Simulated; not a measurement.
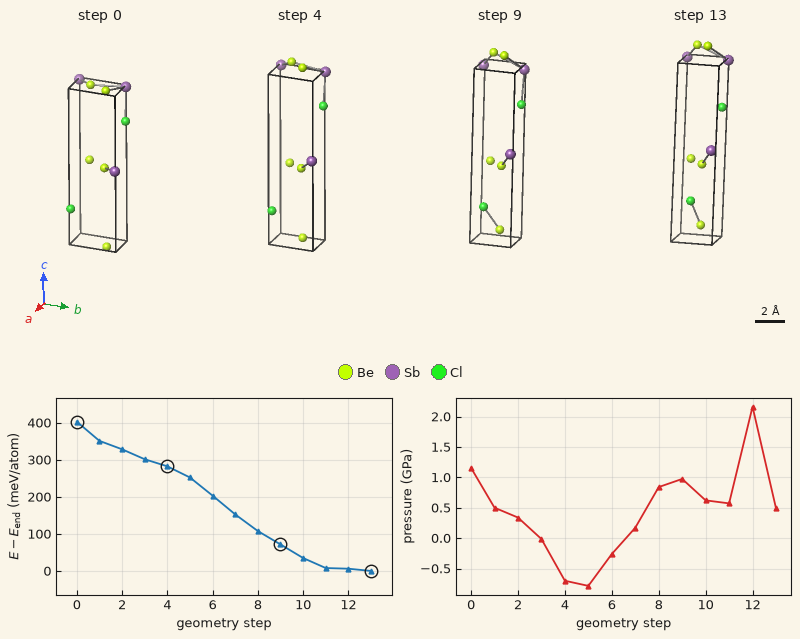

Frames of a relaxation of a crystal of Be2SbCl (a generated structure, set up in P1) (coarse preliminary run), marked on the history of the run. Style: ball-and-stick. Shown: the cell of the calculation, reduced to other axes, slightly off an axis. Lengths and directions refer to the drawn axes.

The calculation used DFT PBE, scalar-relativistic, plane waves, PAW.

Input
```yaml
crystal:
  lattice:
    - [4.3195727976, -0.0451752436, -0.029564827]
    - [-2.1989093074, 3.762985889, -0.0406175957]
    - [-0.0771871985, -0.1670125634, 11.4255642101]
  atoms:
    - { symbol: Be, position: [0.3779280483, 0.6592278536, 0.0033640218] }
    - { symbol: Be, position: [0.3194424102, 0.6421303334, 0.5013157163] }
    - { symbol: Be, position: [0.6581650936, 0.3412808111, 0.0079494384] }
    - { symbol: Be, position: [0.6469850238, 0.357409187, 0.4885998288] }
    - { symbol: Sb, position: [0.0303010646, 0.0280601079, 0.010649353] }
    - { symbol: Sb, position: [-0.0335563965, -0.0164868213, 0.4841910282] }
    - { symbol: Cl, position: [0.0072487312, 0.0193864768, 0.2323661014] }
    - { symbol: Cl, position: [-0.0065139751, -0.0310079484, 0.7715645123] }
basis:
  ecutwfc: 420
kpoints:
  mp_grid: { grid: [6, 6, 2] }
hamiltonian:
  xc: pbe
scf:
  occupations: { method: gaussian, width: 0.2 }
  lower_state_search: "off"
output:
  forces: true
  stress: true
  eigenvalues: true
relax:
  adjacent_minimum: "off"
  f_tol: 0.025
  max_steps: 60
  cell: { stress_tol: 0.25 }
```

Command:
```bash
dft run input.yaml --threads 1 --pin off --max-ram 2048MiB --backend cpu --events-out ev --progress --plain --runs-dir out
```

Question: Describe the path.

Answer: The run was cut off at its time limit before the relaxation converged, so the last structure is only a point on the way. The atom that moves furthest relative to the cell is Cl8 (1.36 Å along [−1 3 0]). Largest moves by element: Cl 1.36 Å, Be 1.23 Å, Sb 0.33 Å. Cell: a 4.281 → 3.868 Å (−9.6 %), b 4.320 → 3.868 Å (−10.5 %), c 11.427 → 13.205 Å (+15.6 %), α 89.2° → 82.3°, β 88.1° → 85.4°, γ 60.9° → 60.1°. Volume −8.1 %. Some distances before and after: Be1–Cl8 3.730 → 1.974 Å, Be3–Cl8 3.608 → 2.544 Å, Sb5–Cl7 2.537 → 3.518 Å, Sb5–Cl8 2.734 → 3.686 Å. New near contacts form: Be1–Cl8 (3.73 → 1.97 Å). Near contacts open: Sb5–Cl7 (2.54 → 3.52 Å), Sb5–Cl8 (2.73 → 3.69 Å). Bond angles that change, for instance: Be1–Sb5–Be3 177.2° → 121.7°, Be1–Sb5–Be3 174.8° → 120.3°, Be1–Sb5–Be3 175.6° → 121.5°. The space group stays P1 (No. 1). The energy falls by 403 meV per atom in 13 geometry steps. The largest force component goes from 0.99 to 0.97 eV/Å. Pressure: 1.16 GPa at the start and 0.49 GPa at the end. Cost: 5.4 min on 1 thread of Arm Neoverse V2, with other jobs on the host, peak memory 0.5 GiB. From step 0 to 4: Be4 moves most (0.78 Å), volume +5.2 %, energy −121 meV per atom. From step 4 to 9: Cl8 moves most (0.76 Å), volume −13.6 %, energy −211 meV per atom. From step 9 to 13: Cl atoms move most (0.61 Å), volume +1.1 %, energy −71.5 meV per atom.

```json
{"step": "0", "E − E(0), meV/atom": "0.00", "largest force component, eV/Å": "0.9869", "pressure, GPa": "1.16", "volume, Å³/atom": "23.067"}
{"step": "1", "E − E(0), meV/atom": "-51.86", "largest force component, eV/Å": "0.4306", "pressure, GPa": "0.50", "volume, Å³/atom": "23.301"}
{"step": "2", "E − E(0), meV/atom": "-74.58", "largest force component, eV/Å": "0.5809", "pressure, GPa": "0.34", "volume, Å³/atom": "23.782"}
{"step": "3", "E − E(0), meV/atom": "-101.45", "largest force component, eV/Å": "0.9669", "pressure, GPa": "-0.01", "volume, Å³/atom": "24.250"}
{"step": "4", "E − E(0), meV/atom": "-120.57", "largest force component, eV/Å": "1.0388", "pressure, GPa": "-0.70", "volume, Å³/atom": "24.271"}
{"step": "5", "E − E(0), meV/atom": "-150.71", "largest force component, eV/Å": "1.2574", "pressure, GPa": "-0.79", "volume, Å³/atom": "23.573"}
{"step": "6", "E − E(0), meV/atom": "-199.64", "largest force component, eV/Å": "0.9498", "pressure, GPa": "-0.26", "volume, Å³/atom": "22.552"}
{"step": "7", "E − E(0), meV/atom": "-250.31", "largest force component, eV/Å": "1.1841", "pressure, GPa": "0.17", "volume, Å³/atom": "21.907"}
{"step": "8", "E − E(0), meV/atom": "-295.23", "largest force component, eV/Å": "0.9932", "pressure, GPa": "0.84", "volume, Å³/atom": "21.288"}
{"step": "9", "E − E(0), meV/atom": "-331.37", "largest force component, eV/Å": "0.7250", "pressure, GPa": "0.97", "volume, Å³/atom": "20.968"}
{"step": "10", "E − E(0), meV/atom": "-368.00", "largest force component, eV/Å": "0.6756", "pressure, GPa": "0.62", "volume, Å³/atom": "20.775"}
{"step": "11", "E − E(0), meV/atom": "-395.09", "largest force component, eV/Å": "0.5250", "pressure, GPa": "0.57", "volume, Å³/atom": "20.729"}
{"step": "12", "E − E(0), meV/atom": "-396.85", "largest force component, eV/Å": "0.6923", "pressure, GPa": "2.16", "volume, Å³/atom": "20.299"}
{"step": "13", "E − E(0), meV/atom": "-402.90", "largest force component, eV/Å": "0.9655", "pressure, GPa": "0.49", "volume, Å³/atom": "21.208"}
```
